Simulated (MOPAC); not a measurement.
**CHI2 (SMILES I[CH]I): PM6-D3H4X**

Aim: the adiabatic ionisation energy of CHI2 at PM6-D3H4X, from 2 runs. 

The calculation is run with MOPAC 23.2.5.

12 further runs of the same task are left out: 12 set aside as unsound or not needed.

### Step 1. The structure to begin with

The species is CHI2 (4 atoms), meant as a doublet with charge 0. SMILES: `I[CH]I`. All atoms were displaced at random from a relaxed shape. The run starts from this shape.

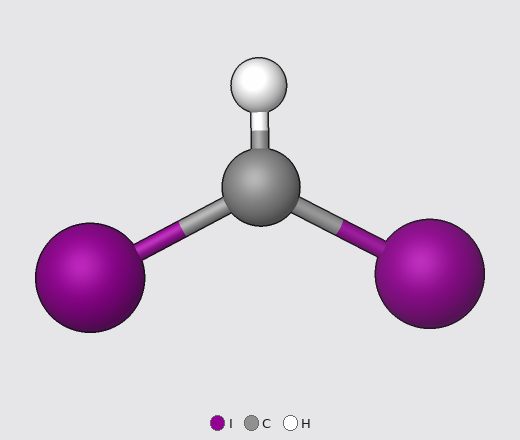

Viewed from a chosen angle; iodine purple, carbon grey, hydrogen white.

### Step 2. A geometry optimisation at PM6-D3H4X

run.mop reads:

```
UHF MULLIK GNORM=0.01 CYCLES=300 DOUBLET GRADIENTS DISP PM6-D3H4X AUX(PRECISION=6) THREADS=1
CHI2 optimise
I[CH]I
I     -1.738516 1     0.248129 1    -0.792449 1
C      0.102140 1     0.190634 1     0.086309 1
I      0.937856 1    -1.516647 1     0.813447 1
H      0.754567 1     1.014155 1    -0.117469 1
```

On the command line:

```sh
mopac run.mop
```

run.out:

```text
MOPAC v23.2.5
PM6-D3H4X CALCULATION RESULTS

 *  PM6-D3H4   - CORRECT DISPERSION AND HYDROGEN BOND TERMS USING THE D3H4 METHOD
 *  DOUBLET    - SPIN STATE DEFINED AS A DOUBLET
 *  UHF        - UNRESTRICTED HARTREE-FOCK CALCULATION
 *  THREADS=1  - MULTI-THREADING NOT USED
 *  CYCLES=    - DO A MAXIMUM OF 300 STEPS
 *  GNORM      - EXIT WHEN GRADIENT NORM DROPS BELOW 0.010
 *  AUX        - OUTPUT AUXILIARY INFORMATION
 *  GRADIENTS  - ALL GRADIENTS TO BE PRINTED
 *  DISP       - PRINT DISPERSION AND HYDROGEN BOND ENERGIES
 *  MULLIK     - THE MULLIKEN ANALYSIS TO BE PERFORMED
UHF MULLIK GNORM=0.01 CYCLES=300 DOUBLET GRADIENTS DISP PM6-D3H4X AUX(PRECISION=6) THREADS=1
 CHI2 optimise
 I[CH]I
   ATOM   CHEMICAL          X               Y               Z
  NUMBER   SYMBOL      (ANGSTROMS)     (ANGSTROMS)     (ANGSTROMS)

     1       I         -1.73851600  *   0.24812900  *  -0.79244900  *
     2       C          0.10214000  *   0.19063400  *   0.08630900  *
     3       I          0.93785600  *  -1.51664700  *   0.81344700  *
     4       H          0.75456700  *   1.01415500  *  -0.11746900  *

          CARTESIAN COORDINATES

    NO.       ATOM           X           Y           Z

     1         I         -1.7385      0.2481     -0.7924
     2         C          0.1021      0.1906      0.0863
     3         I          0.9379     -1.5166      0.8134
     4         H          0.7546      1.0142     -0.1175

           Empirical Formula: C H I2  =     4 atoms

      MOLECULAR POINT GROUP   :   Cs

 DOUBLET STATE CALCULATION

          UHF CALCULATION, NO. OF ALPHA ELECTRONS =   10
                           NO. OF BETA  ELECTRONS =    9

          Geometry optimization using EF

          DIAGONAL MATRIX USED AS START HESSIAN

 CYCLE:     1 TIME:   0.008 TIME LEFT:  2.00D  GRAD.:    17.658 HEAT:  61.92889
 CYCLE:     2 TIME:   0.004 TIME LEFT:  2.00D  GRAD.:    12.631 HEAT:  61.29358
 CYCLE:     3 TIME:   0.004 TIME LEFT:  2.00D  GRAD.:    11.257 HEAT:  60.88869
 CYCLE:     4 TIME:   0.004 TIME LEFT:  2.00D  GRAD.:     6.369 HEAT:  60.83456
 CYCLE:     5 TIME:   0.004 TIME LEFT:  2.00D  GRAD.:     3.964 HEAT:  60.80395
 CYCLE:     6 TIME:   0.000 TIME LEFT:  2.00D  GRAD.:     3.971 HEAT:  60.78528
 CYCLE:     7 TIME:   0.004 TIME LEFT:  2.00D  GRAD.:     3.610 HEAT:  60.75778
 CYCLE:     8 TIME:   0.004 TIME LEFT:  2.00D  GRAD.:     1.963 HEAT:  60.74654
 CYCLE:     9 TIME:   0.004 TIME LEFT:  2.00D  GRAD.:     1.059 HEAT:  60.74326
 CYCLE:    10 TIME:   0.000 TIME LEFT:  2.00D  GRAD.:     0.632 HEAT:  60.74232
 CYCLE:    11 TIME:   0.004 TIME LEFT:  2.00D  GRAD.:     0.444 HEAT:  60.74176
 CYCLE:    12 TIME:   0.004 TIME LEFT:  2.00D  GRAD.:     0.314 HEAT:  60.74066
 CYCLE:    13 TIME:   0.004 TIME LEFT:  2.00D  GRAD.:     0.144 HEAT:  60.74021
 CYCLE:    14 TIME:   0.000 TIME LEFT:  2.00D  GRAD.:     0.042 HEAT:  60.74017
 CYCLE:    15 TIME:   0.004 TIME LEFT:  2.00D  GRAD.:     0.027 HEAT:  60.74016
 CYCLE:    16 TIME:   0.004 TIME LEFT:  2.00D  GRAD.:     0.017 HEAT:  60.74016
 CYCLE:    17 TIME:   0.004 TIME LEFT:  2.00D  GRAD.:     0.014 HEAT:  60.74016
 CYCLE:    18 TIME:   0.000 TIME LEFT:  2.00D  GRAD.:     0.016 HEAT:  60.74015
 CYCLE:    19 TIME:   0.004 TIME LEFT:  2.00D  GRAD.:     0.014 HEAT:  60.74015
 CYCLE:    20 TIME:   0.004 TIME LEFT:  2.00D  GRAD.:     0.013 HEAT:  60.74015
 CYCLE:    21 TIME:   0.000 TIME LEFT:  2.00D  GRAD.:     0.014 HEAT:  60.74015
 CYCLE:    22 TIME:   0.004 TIME LEFT:  2.00D  GRAD.:     0.013 HEAT:  60.74015
 CYCLE:    23 TIME:   0.004 TIME LEFT:  2.00D  GRAD.:     0.013 HEAT:  60.74015
 CYCLE:    24 TIME:   0.000 TIME LEFT:  2.00D  GRAD.:     0.014 HEAT:  60.74015
 CYCLE:    25 TIME:   0.004 TIME LEFT:  2.00D  GRAD.:     0.013 HEAT:  60.74015
 CYCLE:    26 TIME:   0.004 TIME LEFT:  2.00D  GRAD.:     0.013 HEAT:  60.74015
 CYCLE:    27 TIME:   0.004 TIME LEFT:  2.00D  GRAD.:     0.013 HEAT:  60.74015

 HEAT OF FORMATION IS ESSENTIALLY STATIONARY

 -------------------------------------------------------------------------------
 UHF MULLIK GNORM=0.01 CYCLES=300 DOUBLET GRADIENTS DISP PM6-D3H4X AUX(PRECISION=6) THREADS=1
 CHI2 optimise
 I[CH]I

     GEOMETRY OPTIMISED USING EIGENVECTOR FOLLOWING (EF).
     SCF FIELD WAS ACHIEVED

                              PM6-D3H4X CALCULATION

          FINAL HEAT OF FORMATION =         60.74015 KCAL/MOL =     254.13679 KJ/MOL

          TOTAL ENERGY            =     -14573.21804 KCAL/MOL = ELECTRONIC ENERGY + CORE-CORE REPULSION
          ENERGY OF ATOMS         =      14633.96768 KCAL/MOL
                              SUM =         60.74964 KCAL/MOL
          DISPERSION ENERGY       =         -0.00949 KCAL/MOL
                              SUM =         60.74015 KCAL/MOL = FINAL HEAT OF FORMATION

          TOTAL ENERGY            =       -631.95455 EV
          ELECTRONIC ENERGY       =      -1234.29676 EV
          CORE-CORE REPULSION     =        602.34222 EV
          COSMO AREA              =        122.32 SQUARE ANGSTROMS
          COSMO VOLUME            =        112.30 CUBIC ANGSTROMS

          GRADIENT NORM           =          0.01298          =       0.00649 PER ATOM
          IONIZATION POTENTIAL    =          9.581998 EV
          ALPHA SOMO LUMO (EV)    =         -9.582 -1.369
          BETA  SOMO LUMO (EV)    =        -10.024 -0.952
          NO. OF ALPHA ELECTRONS  =         10
          NO. OF BETA  ELECTRONS  =          9
          MOLECULAR WEIGHT        =        266.8279         POINT GROUP:  C2v

          MOLECULAR DIMENSIONS (Angstroms)

            Atom       Atom       Distance
            I     3    I     1     3.64733
            H     4    I     1     1.99472
            I     3    C     2     0.00008

          SCF CALCULATIONS        =         28

          WALL-CLOCK TIME         =      0.094 SECONDS
          COMPUTATION TIME        =      0.065 SECONDS

       FINAL  POINT  AND  DERIVATIVES

   PARAMETER     ATOM    TYPE            VALUE        GRADIENT
      1          1  I    CARTESIAN X    -1.760555     -0.004621  KCAL/ANGSTROM
      2          1  I    CARTESIAN Y     0.270318     -0.006661  KCAL/ANGSTROM
      3          1  I    CARTESIAN Z    -0.799946      0.002174  KCAL/ANGSTROM
      4          2  C    CARTESIAN X     0.109395      0.000268  KCAL/ANGSTROM
      5          2  C    CARTESIAN Y     0.138984     -0.000434  KCAL/ANGSTROM
      6          2  C    CARTESIAN Z     0.010970     -0.003223  KCAL/ANGSTROM
      7          3  I    CARTESIAN X     0.962168      0.004655  KCAL/ANGSTROM
      8          3  I    CARTESIAN Y    -1.524770      0.007221  KCAL/ANGSTROM
      9          3  I    CARTESIAN Z     0.833282      0.003069  KCAL/ANGSTROM
     10          4  H    CARTESIAN X     0.704007     -0.000303  KCAL/ANGSTROM
     11          4  H    CARTESIAN Y     1.034614     -0.000126  KCAL/ANGSTROM
     12          4  H    CARTESIAN Z     0.004155     -0.002020  KCAL/ANGSTROM

   ATOM   CHEMICAL          X               Y               Z
  NUMBER   SYMBOL      (ANGSTROMS)     (ANGSTROMS)     (ANGSTROMS)

     1       I         -1.76055450  *   0.27031828  *  -0.79994558  *
     2       C          0.10939468  *   0.13898353  *   0.01097032  *
     3       I          0.96216846  *  -1.52476956  *   0.83328222  *
     4       H          0.70400725  *   1.03461450  *   0.00415486  *

                             CARTESIAN COORDINATES

   1    I       -1.760554503     0.270318279    -0.799945579
   2    C        0.109394682     0.138983533     0.010970317
   3    I        0.962168463    -1.524769557     0.833282218
   4    H        0.704007254     1.034614498     0.004154862

           Empirical Formula: C H I2  =     4 atoms

      MOLECULAR POINT GROUP   :   C2v

          ALPHA EIGENVALUES
 -24.44342 -20.50245 -19.41101 -14.96856 -13.12404 -13.12172 -10.50036 -10.41819
 -10.01552  -9.58200  -1.36878  -1.34801   5.04626 107.47228 107.76251 107.91828
 108.77092 108.77401 108.96681 109.00027 109.58630 109.59057 109.88126

           BETA EIGENVALUES
 -24.15850 -20.61617 -19.48585 -14.63808 -12.91965 -11.46358 -10.40654 -10.20183
 -10.02353  -0.95206  -0.86133  -0.79523   5.25810 107.32415 107.72097 107.72927
 108.84081 108.84279 108.93767 108.95159 109.42761 109.59828 109.77916

              NET ATOMIC CHARGES AND DIPOLE CONTRIBUTIONS

  ATOM NO.   TYPE          CHARGE      No. of ELECS.   s-Pop       p-Pop       d-Pop
    1          I           0.039881        6.9601     1.97090     4.98426     0.00496
    2          C          -0.280083        4.2801     1.13448     3.14561
    3          I           0.039882        6.9601     1.97090     4.98426     0.00496
    4          H           0.200321        0.7997     0.79968
 DIPOLE           X         Y         Z       TOTAL
 POINT-CHG.     0.377     0.568    -0.004     0.682
 HYBRID        -0.255    -0.385     0.003     0.462
 SUM            0.122     0.184    -0.002     0.221

          ATOMIC ORBITAL ELECTRON POPULATIONS

     Atom    s        px        py        pz      x^2-y^2     xz        z^2       yz        xy
    1  I   1.97090   1.19810   1.98283   1.80333   0.00190   0.00165   0.00049   0.00016   0.00075
    2  C   1.13448   1.00307   1.07565   1.06688
    3  I   1.97090   1.80885   1.37617   1.79923   0.00119   0.00050   0.00048   0.00134   0.00144
    4  H   0.79968

                    (SZ)    =    0.500000
                    (S**2)  =    0.775858

          ATOMIC ORBITAL SPIN POPULATIONS

    Atom   Total    s     px     py     pz   x^2-y^2  xz     z^2    yz     xy
         Atomic
    1  I -0.0451  0.003 -0.081  0.006  0.027  0.000  0.000  0.000  0.000  0.000
    2  C  1.1245  0.042  0.210  0.136  0.736
    3  I -0.0451  0.003 -0.006 -0.069  0.027  0.000  0.000  0.000  0.000  0.000
    4  H -0.0343 -0.034

           MULLIKEN POPULATION ANALYSIS

        MULLIKEN POPULATIONS AND CHARGES

      NO.  ATOM   POPULATION      CHARGE
        1    I     6.833802      0.166198
        2    C     4.571297     -0.571297
        3    I     6.833797      0.166203
        4    H     0.761104      0.238896

 *                    *
 * JOB ENDED NORMALLY *
 *                    *

 TOTAL JOB TIME:             0.10 SECONDS

 == MOPAC DONE ==
```

Wall time 0.12 s (1 thread of Arm Neoverse V2, shared host).

Step by step:

| step | energy from the first frame kept (eV) | largest force (eV/Å) |
| --- | --- | --- |
| 0 | 0.0000 | 0.5854 |
| 2 | -0.0451 | 0.3606 |
| 4 | -0.0488 | 0.1120 |
| 6 | -0.0508 | 0.0981 |
| 8 | -0.0514 | 0.0296 |
| 10 | -0.0515 | 0.0106 |
| 12 | -0.0515 | 0.0033 |
| 14 | -0.0515 | 0.0009 |
| 16 | -0.0515 | 0.0005 |
| 18 | -0.0515 | 0.0005 |
| 20 | -0.0515 | 0.0005 |
| 22 | -0.0515 | 0.0004 |
| 24 | -0.0515 | 0.0004 |
| 26 | -0.0515 | 0.0004 |

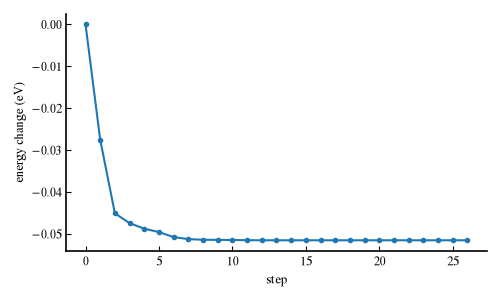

Energy along the run.

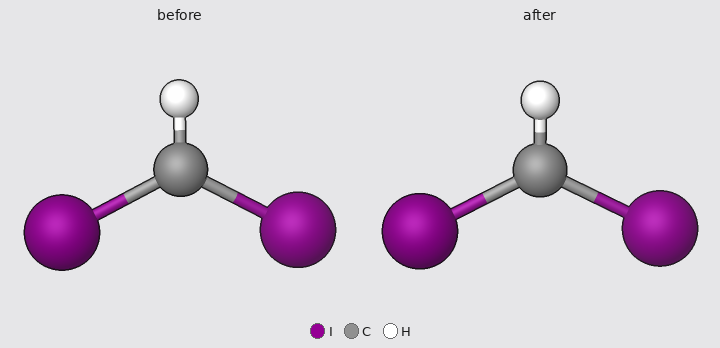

Before and after, at one scale.

After the run. Bond lengths: I1–C2 2.042 Å, C2–I3 2.042 Å, C2–H4 1.075 Å. Angles: I1–C2–I3 126.5°, I1–C2–H4 116.8°, I3–C2–H4 116.8°.

### Step 3. The singlet cation: a geometry optimisation at PM6-D3H4X

chi2.mop reads:

```
PM6-D3H4X CHARGE=1 CYCLES=300 DISP GNORM=0.05 AUX(PRECISION=9) THREADS=1
CHI2, PM6-D3H4X

I     -1.760555 1     0.270318 1    -0.799946 1
C      0.109395 1     0.138984 1     0.010970 1
I      0.962168 1    -1.524770 1     0.833282 1
H      0.704007 1     1.034614 1     0.004155 1
```

On the command line:

```sh
mopac chi2.mop
```

chi2.out, shortened:

```text
MOPAC v23.2.5
PM6-D3H4X CALCULATION RESULTS
[...]
 *  GNORM      - EXIT WHEN GRADIENT NORM DROPS BELOW 0.050
[...]
           Empirical Formula: C H I2  =     4 atoms
      MOLECULAR POINT GROUP   :   C2v
[...]
 CYCLE:     1 TIME:   0.008 TIME LEFT:  2.00D  GRAD.:    42.134 HEAT:  274.9078
[...]
 CYCLE:    13 TIME:   0.004 TIME LEFT:  2.00D  GRAD.:     0.033 HEAT:  273.7650
[...]
     SCF FIELD WAS ACHIEVED
[...]
                              SUM =        273.76503 KCAL/MOL = FINAL HEAT OF FORMATION
          TOTAL ENERGY            =       -622.71696 EV
          ELECTRONIC ENERGY       =      -1229.41867 EV
          CORE-CORE REPULSION     =        606.70172 EV
          COSMO AREA              =        121.65 SQUARE ANGSTROMS
          COSMO VOLUME            =        111.50 CUBIC ANGSTROMS
          GRADIENT NORM           =          0.03262          =       0.01631 PER ATOM
          IONIZATION POTENTIAL    =         15.374435 EV
          HOMO LUMO ENERGIES (EV) =        -15.374 -8.480
          NO. OF FILLED LEVELS    =          9
          MOLECULAR WEIGHT        =        266.8279         POINT GROUP:  C2v
[...]
                             CARTESIAN COORDINATES
   1    I       -1.754953292     0.285702530    -0.801956655
   2    C        0.060253565     0.064891199     0.011431112
   3    I        0.974261333    -1.513475120     0.835126101
   4    H        0.675091927     0.991019837     0.004432108
           Empirical Formula: C H I2  =     4 atoms
      MOLECULAR POINT GROUP   :   C2v
[...]
              NET ATOMIC CHARGES AND DIPOLE CONTRIBUTIONS
  ATOM NO.   TYPE          CHARGE      No. of ELECS.   s-Pop       p-Pop       d-Pop
    1          I           0.402209        6.5978     1.96720     4.62384     0.00675
    2          C          -0.046385        4.0464     1.19985     2.84654
    3          I           0.402230        6.5978     1.96719     4.62383     0.00675
    4          H           0.241945        0.7581     0.75805
 DIPOLE           X         Y         Z       TOTAL
 POINT-CHG.     1.021     1.538    -0.012     1.846
 HYBRID        -0.254    -0.383     0.003     0.459
 SUM            0.767     1.155    -0.009     1.387
[...]
 * JOB ENDED NORMALLY *
[...]
```

It took 0.06 s on 1 thread of Arm Neoverse V2, shared host.

Step by step:

| step | energy from the first frame kept (eV) | largest force (eV/Å) |
| --- | --- | --- |
| 0 | 0.0000 | 1.4375 |
| 1 | -0.0141 | 1.0621 |
| 2 | -0.0413 | 0.2357 |
| 3 | -0.0433 | 0.1410 |
| 4 | -0.0453 | 0.1266 |
| 5 | -0.0479 | 0.1096 |
| 6 | -0.0492 | 0.0569 |
| 7 | -0.0494 | 0.0304 |
| 8 | -0.0495 | 0.0247 |
| 9 | -0.0495 | 0.0127 |
| 10 | -0.0495 | 0.0084 |
| 11 | -0.0496 | 0.0031 |
| 12 | -0.0496 | 0.0009 |

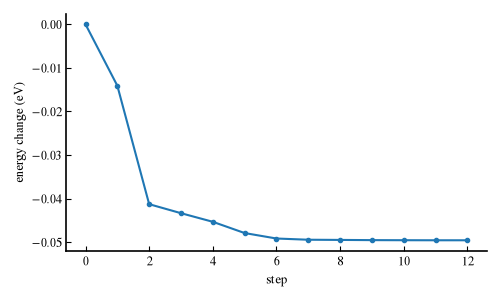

Energy along the run.

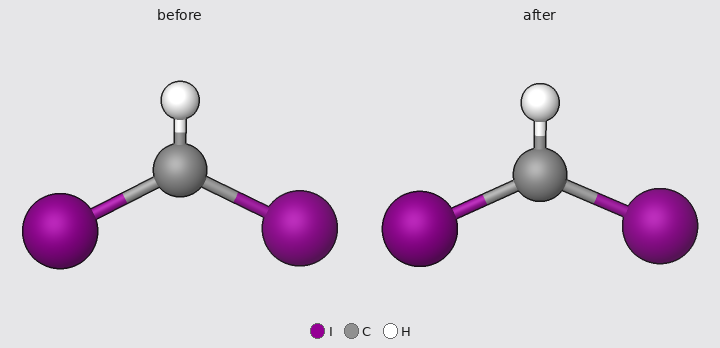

Before and after, at one scale.

After the run. Bond lengths: I1–C2 2.001 Å, C2–I3 2.001 Å, C2–H4 1.112 Å. Angles: I1–C2–I3 132.0°, I1–C2–H4 114.0°, I3–C2–H4 114.0°.

### Step 4. Outcome

Level: PM6-D3H4X.

| quantity | value |
| --- | --- |
| run 1, PM6-D3H4X: total energy at the end | -23.22390 Eh |
| run 1, PM6-D3H4X: dipole moment | 0.22 D |
| run 1, PM6-D3H4X: HOMO energy (over α and β) | -9.58 eV |
| run 1, PM6-D3H4X: LUMO energy (over α and β) | -1.37 eV |
| run 1, PM6-D3H4X: dispersion energy | -0.04 kJ/mol |
| run 1, PM6-D3H4X: heat of formation | 60.7 kcal/mol |
| run 1, PM6-D3H4X: ⟨S²⟩ | 0.776 |
| singlet cation: total energy at the end | -22.88443 Eh |
| singlet cation: HOMO energy | -15.37 eV |
| singlet cation: LUMO energy | -8.48 eV |
| singlet cation: HOMO–LUMO gap | 6.89 eV |
| singlet cation: dispersion energy | -0.04 kJ/mol |
| singlet cation: heat of formation | 273.8 kcal/mol |
| adiabatic ionisation energy (to the singlet cation, no zero-point term) | 9.238 eV |

In words: The adiabatic ionisation energy (to the singlet cation, no zero-point term) is 9.24 eV (213 kcal/mol). The optimisation (run 1, PM6-D3H4X) took 26 steps and changed the energy by -0.052 eV. The optimisation (singlet cation) took 12 steps and changed the energy by -0.050 eV.
